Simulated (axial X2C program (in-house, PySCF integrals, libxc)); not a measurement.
# Run report: FrGa, relativistic diatomic calculation

FrGa. The reference is closed-shell FrGa; the roots are vertical excitation energies. The distance is the PBE0 minimum at charge 0. Computed at this level: EOM-EE-CCSD, two-component X2C with atomic mean-field Coulomb and Gaunt terms, Fr dyall-acv3z, Ga dyall-acv3z (cores contracted) (axial X2C program (in-house, PySCF integrals, libxc)).

**Input file**
```
{"zs": [87, 31], "q": 0, "bas": ["dyall-acv3z", "dyall-acv3z"], "r0": 3.47, "eom": "ee", "thr": -1.0, "nmax": 88}
```

The line is the task of a batch: nuclear charges, charge, bases, a first guess of the distance and further settings. This report covers the levels named above. The log is that of the reference distance 3.659 Å.

The run was one of a batch that the task file lists, launched with:
```bash
python <driver script> task.json out
```

**The program's output**
```
two-component X2C + atomic mean field  HF
basis functions 314  fitting functions 1670  grid points 5808
iter        total energy     max residual
   1     -26215.564122709     6.25e-01
   2     -26215.610961393     1.03e-02
   3     -26215.612233227     8.24e-03
   4     -26215.612884628     1.42e-03
   5     -26215.613073194     5.73e-04
   6     -26215.613197987     5.94e-04
   7     -26215.613351654     6.14e-04
   8     -26215.613468063     6.22e-04
   9     -26215.613479620     6.23e-04
  10     -26215.612865664     5.89e-04
  11     -26215.612453646     5.35e-04
  12     -26215.611799251     3.41e-04
  13     -26215.612124925     7.27e-04
  14     -26215.610925660     2.22e-03
  15     -26215.610928199     2.21e-03
  16     -26215.610807361     2.42e-03
  17     -26215.611367265     1.17e-03
  18     -26215.611500607     4.06e-04
  19     -26215.611507899     2.91e-05
  20     -26215.611507036     6.43e-05
  21     -26215.611507396     4.98e-06
  22     -26215.611507400     5.91e-07
  23     -26215.564122709     1.23e+00
  24     -26215.610971424     1.28e-02
  25     -26215.612222341     5.78e-02
  26     -26215.612982785     9.93e-03
  27     -26215.613169459     5.30e-03
  28     -26215.613657951     2.70e-02
  29     -26215.614269706     3.93e-02
  30     -26215.614819827     3.29e-02
  31     -26215.615361361     7.94e-03
  32     -26215.615551695     5.61e-03
  33     -26215.615565743     2.19e-03
  34     -26215.615570138     5.97e-04
  35     -26215.615570757     4.65e-04
  36     -26215.615570877     8.07e-05
  37     -26215.615570893     3.96e-05
  38     -26215.615570895     2.60e-05
  39     -26215.615570896     1.91e-06
converged
one-electron -36530.99595294  Coulomb 10457.80776937  exact exchange -506.85933464  xc functional 0.00000000  nuclear repulsion 390.04945008  atomic mean-field constant -25.61750278
correlated 12  virtual 408  natural virtual 88  E(MP2) -0.206068899  MP2 remainder -0.033733860
iter   CCSD correlation   residual
   1     -0.193016639   1.74e-01
   2     -0.201107246   9.41e-02
   3     -0.204078454   5.76e-02
   4     -0.204542797   3.60e-02
   5     -0.204846730   2.04e-02
   6     -0.204958256   1.34e-02
   7     -0.205001040   9.61e-03
   8     -0.205101815   7.85e-03
   9     -0.205117803   6.60e-03
  10     -0.205140599   5.78e-03
  11     -0.205124865   4.67e-03
  12     -0.205120408   3.50e-03
  13     -0.205127991   2.30e-03
  14     -0.205137483   1.51e-03
  15     -0.205141807   9.43e-04
  16     -0.205141793   5.46e-04
  17     -0.205140636   3.08e-04
  18     -0.205139600   2.06e-04
  19     -0.205138559   1.56e-04
  20     -0.205137531   1.25e-04
  21     -0.205136880   9.45e-05
  22     -0.205136611   7.15e-05
  23     -0.205136411   5.95e-05
  24     -0.205136164   4.81e-05
  25     -0.205135968   3.66e-05
  26     -0.205135829   2.80e-05
  27     -0.205135737   1.94e-05
  28     -0.205135775   1.33e-05
  29     -0.205135812   9.12e-06
  30     -0.205135869   6.45e-06
  31     -0.205135901   4.57e-06
  32     -0.205135923   3.16e-06
  33     -0.205135939   2.19e-06
(T) -0.006719808987459012  T1 0.1037  D1 0.2532  max T2 0.093
EOM-EE-CCSD roots
2*Omega      energy/Eh   energy/eV  one-particle weight
    0       0.00239994      0.0653      0.956
    0       0.00962137      0.2618      0.927
    0       0.03083189      0.8390      0.958
    0       0.05743543      1.5629      0.382
    0       0.05906529      1.6072      0.492
    2       0.00659758      0.1795      0.955
    2       0.02609961      0.7102      0.948
    2       0.03443217      0.9369      0.935
    2       0.06429393      1.7495      0.021
    4       0.01839247      0.5005      0.934
    4       0.07557820      2.0566      0.324
    4       0.07772742      2.1151      0.539
    6       0.09731960      2.6482      0.866
```

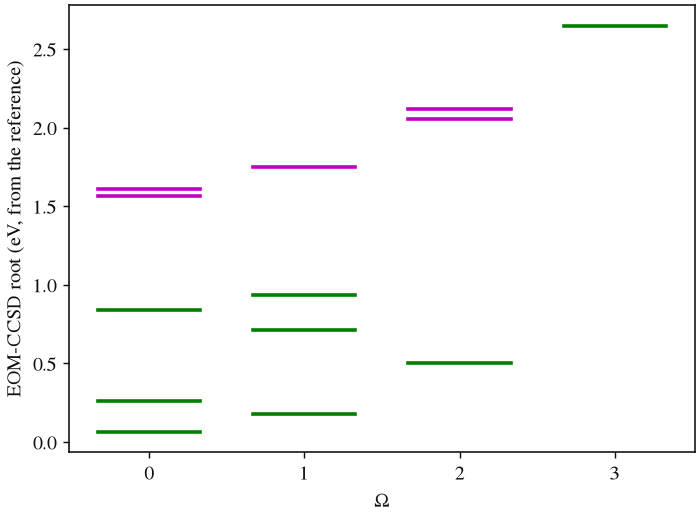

Figure 1. EOM-CCSD roots by Ω at 3.66 Å; roots whose one-particle weight is under 0.8 have the second colour. The lowest has Ω = 0 and lies at 0.065 eV, with one-particle weight 0.96. 5 of the 13 roots are less well described at this level.

**Summary**

- outcome: converged
- HF energy of the reference FrGa: −26215.61557 hartree
- MP2 energy of the reference FrGa: −26215.82164 hartree
- CCSD energy of the reference FrGa (with the MP2 share of the virtual spinors left out of the coupled-cluster step): −26215.85444 hartree
- CCSD(T) energy of the reference FrGa: −26215.86116 hartree
- T1 diagnostic (spinor form; for a closed shell √2 times the usual value): 0.104
- hardware: 1 thread of Intel Xeon @ 2.90GHz (Ice Lake), 64 GiB of memory available, shared host
- wall time: 73 s
- peak memory: 0.9 GiB
